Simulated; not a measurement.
## What a change does: single-point calculation on Ru2C

System: Ru2C (Cm, 6 atoms in the cell).
Method of the first run: DFT PBE, scalar-relativistic, plane waves, PAW, no spin polarisation.

The structure was made by a generator, so it may or may not be a known phase. Text and figures count atoms from 1; the logs count them from 0 in places.

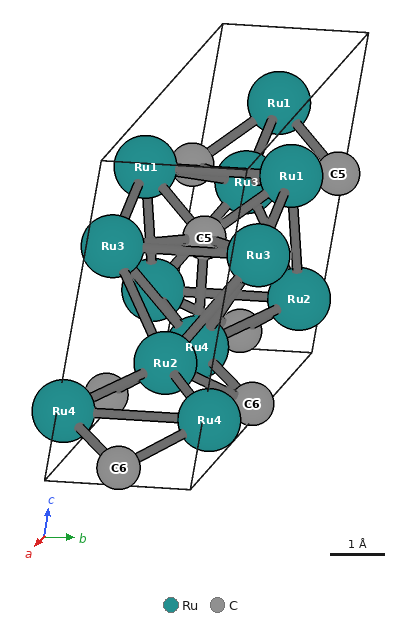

**Figure 1.** The structure as given in the input (ball-and-stick view of the cell 2 times as large as that of the calculation, set on its symmetry axes, seen slightly off an axis; atoms are numbered from 1 in the order of the input).

**Input, the first run**
```yaml
crystal:
  lattice:
    - [4.9666488577, -1.3977779396, 0.0]
    - [4.9666488577, 1.3977779396, 0.0]
    - [-4.6392131162, 0.0, 4.9626709611]
  atoms:
    - { symbol: Ru, position: [0.5337544645, 0.5337544645, 0.2865058908] }
    - { symbol: Ru, position: [0.229697666, 0.229697666, 0.1928960988] }
    - { symbol: Ru, position: [0.7268973611, 0.7268973611, 0.8380703565] }
    - { symbol: Ru, position: [0.9319214983, 0.9319214983, 0.6752360185] }
    - { symbol: C, position: [0.0570784454, 0.0570784454, 0.5301735704] }
    - { symbol: C, position: [0.5199441525, 0.5199441525, 0.977118065] }
basis:
  ecutwfc: 420
kpoints:
  mp_grid: { grid: [6, 6, 4] }
hamiltonian:
  xc: pbe
scf:
  occupations: { method: gaussian, width: 0.1 }
  lower_state_search: "off"
output:
  forces: true
  stress: true
  eigenvalues: true
```

Launched with:
```bash
dft run input.yaml --threads 1 --pin off --max-ram 2560MiB --backend cpu --events-out ev --progress --plain --runs-dir out
```

Hardware: 1 thread of AMD EPYC (Zen 5), 192 GiB of memory available, shared host.

**Output, shortened to warnings, some set-up lines, iterations and results (the first run)**
```
Basis set: ecut = 420 eV, 1365 PW (Γ), FFT grids on a1−a2, a2, a1+a3, exchange–correlation on 40×72×72 points (8 copies of the dense FFT grid, shifted against one another)
Symmetry: 2 space group operations
k-points: 47 of 144 (time reversal used)
Initial density: superposition of atomic densities (neutral atoms: chi_scale 0, normalization atom), corrected by the library's trained network
[...]
SCF iter   1: F=—  HF=-24014.032278 eV  |F-HF|=—  |Δ(HF+E_count)|=         —  Δρ=1.74e-2  dr2=1.70e-1  ethr=1.77e-3  ⟨swp⟩=5.5  Hψ=7171  notcnv=0
SCF iter   2: F=—  HF=-24014.021104 eV  |F-HF|=—  |Δ(HF+E_count)|=   1.12e-2  Δρ=8.74e-3  dr2=4.89e-2  ethr=2.36e-4  ⟨swp⟩=1.0  Hψ=2444  notcnv=0
SCF iter   3: F=—  HF=-24014.017229 eV  |F-HF|=—  |Δ(HF+E_count)|=   3.88e-3  Δρ=1.21e-3  dr2=1.65e-3  ethr=6.79e-5  ⟨swp⟩=2.3  Hψ=2926  notcnv=0
SCF iter   4: F=—  HF=-24014.017031 eV  |F-HF|=—  |Δ(HF+E_count)|=   1.98e-4  Δρ=2.90e-4  dr2=1.32e-4  ethr=2.30e-6  ⟨swp⟩=2.3  Hψ=3697  notcnv=0
SCF iter   5: F=—  HF=-24014.017015 eV  |F-HF|=—  |Δ(HF+E_count)|=   1.58e-5  Δρ=8.45e-5  dr2=7.76e-6  ethr=1.83e-7  ⟨swp⟩=2.1  Hψ=3006  notcnv=0
SCF iter   6: F=—  HF=-24014.017024 eV  |F-HF|=—  |Δ(HF+E_count)|=   8.97e-6  Δρ=2.44e-5  dr2=3.93e-7  ethr=1.08e-8  ⟨swp⟩=2.0  Hψ=2756  notcnv=0
SCF iter   7: F=-24014.017024 eV  HF=-24014.017024 eV  |F-HF|=8.15e-9  |Δ(HF+E_count)|=   7.94e-9  Δρ=6.49e-6  dr2=2.33e-8  ethr=1.39e-10  ⟨swp⟩=8.3  Hψ=7474  notcnv=0
SCF 1 converged in 7 iterations: F = -24014.017024 eV  dr2 = 2.33e-8
SCF converged after 7 iterations
Free energy (F): -24014.017024 eV
Harris-Foulkes:  -24014.017024 eV  (|F-HF|=8.15e-9)
Internal energy: -24013.990153 eV  (E = F + TS)
E sigma→0 (E₀):  -24014.003588 eV
Entropy (-TS):   -0.026872 eV (-4.479 meV/atom)
Fermi energy:    20.807312 eV
--- Per-component energies (eV) ---
  E_band       = -301.806418
  E_kinetic    = 2230.922567
  E_local      = -5754.531415  (includes V_loc(G=0)·N_el)
  E_nonlocal   = 1427.695183
  E_hartree    = 1883.697627
  E_xc         = -857.120399
  E_vxc        = -1074.619822  (∫ρ·V_xc dr)
  E_paw        = -14040.666170  (= ΣΔE_a)
  E_vpaw       = -898.668110  (= ΣTr[D̂ρ^β])
  E_aug_tail   = -0.000700  (compensation charges beyond the density's cutoff)
  E_ewald      = -8903.986844
  E_smearing   = -0.026872  (= −TS)
  E_closure    = 0.000000  (closes the sum)
  Σ components = -24014.017024   (vs F -24014.017024, Δ=0.00e0)
--- Forces (eV/Å), atoms counted from 1 ---
  atom   1  Ru    -0.06338619     0.00000000     0.06214096
  atom   2  Ru     0.01909094     0.00000000    -0.11646066
  atom   3  Ru     0.00389275     0.00000000    -0.09190545
  atom   4  Ru     0.01104072     0.00000000     0.12280538
  atom   5  C      0.01382391     0.00000000     0.01283165
  atom   6  C      0.01553780     0.00000000     0.01058637
  max |Σ_I F_I| component: 1.75e-6 eV/Å
--- Stress (GPa, compression-positive) ---
       -0.499242       0.000000       0.552764
        0.000000       0.820651       0.000000
        0.552764       0.000000      -0.712459
  P = ⅓ Tr σ = -0.1304 GPa (-1.304 kbar)
```

For the second run the input was changed thus:
```diff
-    - { symbol: Ru, position: [0.5337544645, 0.5337544645, 0.2865058908] }
-    - { symbol: Ru, position: [0.229697666, 0.229697666, 0.1928960988] }
-    - { symbol: Ru, position: [0.7268973611, 0.7268973611, 0.8380703565] }
-    - { symbol: Ru, position: [0.9319214983, 0.9319214983, 0.6752360185] }
+    - { symbol: Ru, position: [0.5337544645, 0.5337544645, 0.2865058908], spin: 1.0 }
+    - { symbol: Ru, position: [0.229697666, 0.229697666, 0.1928960988], spin: 1.0 }
+    - { symbol: Ru, position: [0.7268973611, 0.7268973611, 0.8380703565], spin: 1.0 }
+    - { symbol: Ru, position: [0.9319214983, 0.9319214983, 0.6752360185], spin: 1.0 }
+  populations: true
+magnetization:
+  spin_polarized: true
```

Predict how the results change.

The energy is the same within 0.01 meV per atom. With spin allowed, the absolute moment of the cell comes to 0.00 μB. The SCF takes 21 iterations against 7. On the same kind of shared host the second run took about 5.9 times as long. The two runs start from different initial densities, which also moves the count.

**Output, shortened to warnings, some set-up lines, iterations and results (the second run)**
```
WARN: the starting moments were not kept: the SCF closed with an absolute magnetisation of 6.0e-6 μB, where they sum to 4 μB in size (4 sites). That is at most 0.1 of that sum. Measured as dr2_m measures the in/out step, that magnetisation stands 5.6e-12 eV from none, at or under the dr2_threshold of 1.0e-7 eV: it is no larger than a step whose dr2_m would equal this threshold. The system may …
Basis set: ecut = 420 eV, 1365 PW (Γ), FFT grids on a1−a2, a2, a1+a3, exchange–correlation on 40×72×72 points (8 copies of the dense FFT grid, shifted against one another)
Symmetry: 2 space group operations
k-points: 47 of 144 (time reversal used)
Initial density: superposition of atomic densities (chi_scale 0.1, normalization cell)
[...]
SCF iter   1: F=—  HF=-24019.679641 eV  |F-HF|=—  |Δ(HF+E_count)|=         —  Δρ=1.20e-1 (↑1.20e-1 ↓6.85e-2)  dr2=2.88e1  dr2_m=1.14e0  M=1.201 μB ∫|m|=1.337 μB  β_m=0.30  …
SCF iter   2: F=—  HF=-24015.236072 eV  |F-HF|=—  |Δ(HF+E_count)|=    4.44e0  Δρ=6.75e-2 (↑6.75e-2 ↓3.42e-2)  dr2=6.94e0  dr2_m=6.00e-1  M=1.100 μB ∫|m|=1.254 μB  β_m=0.30  …
SCF iter   3: F=—  HF=-24013.872552 eV  |F-HF|=—  |Δ(HF+E_count)|=    1.36e0  Δρ=2.84e-2 (↑2.57e-2 ↓2.84e-2)  dr2=2.84e-1  dr2_m=3.26e-1  M=0.995 μB ∫|m|=1.166 μB  β_m=0.30  …
SCF iter   4: F=—  HF=-24013.925866 eV  |F-HF|=—  |Δ(HF+E_count)|=   5.33e-2  Δρ=2.01e-2 (↑2.01e-2 ↓1.85e-2)  dr2=8.50e-2  dr2_m=2.05e-1  M=0.863 μB ∫|m|=1.017 μB  β_m=0.30  …
SCF iter   5: F=—  HF=-24013.948030 eV  |F-HF|=—  |Δ(HF+E_count)|=   2.22e-2  Δρ=1.49e-2 (↑1.39e-2 ↓1.49e-2)  dr2=3.27e-3  dr2_m=1.30e-1  M=0.751 μB ∫|m|=0.894 μB  β_m=0.30  …
[... 12 lines ...]
SCF iter  18: F=-24014.017024 eV  HF=-24014.017024 eV  |F-HF|=8.88e-8  |Δ(HF+E_count)|=   9.82e-9  Δρ=5.09e-6 (↑5.09e-6 ↓3.86e-6)  dr2=9.68e-8  dr2_m=1.40e-9  M=0.000 μB …
SCF iter  19: F=-24014.017024 eV  HF=-24014.017024 eV  |F-HF|=1.06e-8  |Δ(HF+E_count)|=   6.69e-9  Δρ=2.53e-6 (↑1.88e-6 ↓2.53e-6)  dr2=1.24e-8  dr2_m=1.64e-9  M=-0.000 μB …
SCF iter  20: F=-24014.017024 eV  HF=-24014.017024 eV  |F-HF|=4.26e-10  |Δ(HF+E_count)|=  5.35e-10  Δρ=6.65e-7 (↑3.47e-7 ↓6.65e-7)  dr2=5.19e-10  dr2_m=1.16e-10  M=-0.000 μB …
SCF iter  21: F=-24014.017024 eV  HF=-24014.017024 eV  |F-HF|=4.15e-10  |Δ(HF+E_count)|=  9.46e-11  Δρ=3.07e-7 (↑3.07e-7 ↓2.73e-7)  dr2=4.46e-10  dr2_m=4.83e-12  M=-0.000 μB …
SCF 1 converged in 21 iterations: F = -24014.017024 eV  dr2 = 4.46e-10
SCF converged after 21 iterations
Magnetization: -0.0000 μB (36.0000 up, 36.0000 down)
Absolute magnetization: 0.0000 μB (∫|ρ↑−ρ↓|, with the PAW one-centre terms)
Spin contamination: 0.0000 ħ² per cell (⟨S²⟩ above its minimum at these occupations)
Per-site moments (μB) at R_I (Å): [(1.2679000705372614e-6, 0.8293788823239202), (-8.2874146536387e-7, 0.8526172526623687), (-2.7455630987919325e-7, 0.8608649766283781), (-1.7803758321777176e-6, 0.8443727150236565), (-2.372773185944244e-8, 0.8443727150236565), (1.3658034075300706e-7, …
Free energy (F): -24014.017024 eV
Harris-Foulkes:  -24014.017024 eV  (|F-HF|=4.15e-10)
Internal energy: -24013.990153 eV  (E = F + TS)
E sigma→0 (E₀):  -24014.003589 eV
Entropy (-TS):   -0.026871 eV (-4.479 meV/atom)
Fermi energy:    20.807304 eV
--- Per-component energies (eV) ---
  E_band       = -301.806976
  E_kinetic    = 2230.922774
  E_local      = -5754.531877  (includes V_loc(G=0)·N_el)
  E_nonlocal   = 1427.695157
  E_hartree    = 1883.697943
  E_xc         = -857.120461
  E_vxc        = -1074.619900  (∫ρ·V_xc dr)
  E_paw        = -14040.666144  (= ΣΔE_a)
  E_vpaw       = -898.668357  (= ΣTr[D̂ρ^β])
  E_aug_tail   = -0.000700  (compensation charges beyond the density's cutoff)
  E_ewald      = -8903.986844
  E_smearing   = -0.026871  (= −TS)
  E_closure    = 0.000000  (closes the sum)
  Σ components = -24014.017024   (vs F -24014.017024, Δ=0.00e0)
--- Forces (eV/Å), atoms counted from 1 ---
  atom   1  Ru    -0.06340440     0.00000000     0.06215225
  atom   2  Ru     0.01911260     0.00000000    -0.11648572
  atom   3  Ru     0.00385910     0.00000000    -0.09191705
  atom   4  Ru     0.01108541     0.00000000     0.12280609
  atom   5  C      0.01379810     0.00000000     0.01284506
  atom   6  C      0.01554606     0.00000000     0.01059853
  max |Σ_I F_I| component: 3.13e-6 eV/Å
--- Stress (GPa, compression-positive) ---
       -0.499300       0.000000       0.552777
        0.000000       0.820535       0.000000
        0.552777       0.000000      -0.712569
  P = ⅓ Tr σ = -0.1304 GPa (-1.304 kbar)
--- Löwdin populations: 6 sites ---
  site symbol       q [e]    m [muB]
     0     Ru     15.6362     0.0000
     1     Ru     15.6796    -0.0000
     2     Ru     15.6395    -0.0000
     3     Ru     15.6223    -0.0000
     4      C      4.5410    -0.0000
     5      C      4.5476     0.0000
  spilling = 0.004636 (of n_electrons = 72.000000)
```

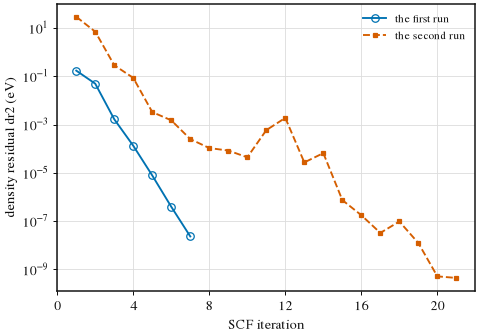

**Figure 2.** Convergence of the two runs: density residual dr2 against the SCF iteration. The first run takes 7 iterations in all, and the second run takes 21.

**The two runs side by side**

| quantity | the first run | the second run |
| --- | --- | --- |
| outcome | converged | converged |
| free energy per atom (eV) | −4002.3362 | −4002.3362 |
| energy per atom, smearing taken to zero (eV) | −4002.3339 | −4002.3339 |
| gap on the mesh (eV) | 0.00 | 0.00 |
| pressure (GPa) | −0.13 | −0.13 |
| largest force (eV/Å) | 0.123 | 0.123 |
| SCF iterations | 7 | 21 |
| irreducible k-points | 47 | 47 |
| plane waves at Γ | 1365 | 1365 |
| net moment of the cell (μB) | – | 0.00 |
| absolute moment of the cell (μB) | – | 0.00 |
| wall time (shared host) | 4.2 s | 25 s |

For the second run: Warnings: some starting moments were not kept.
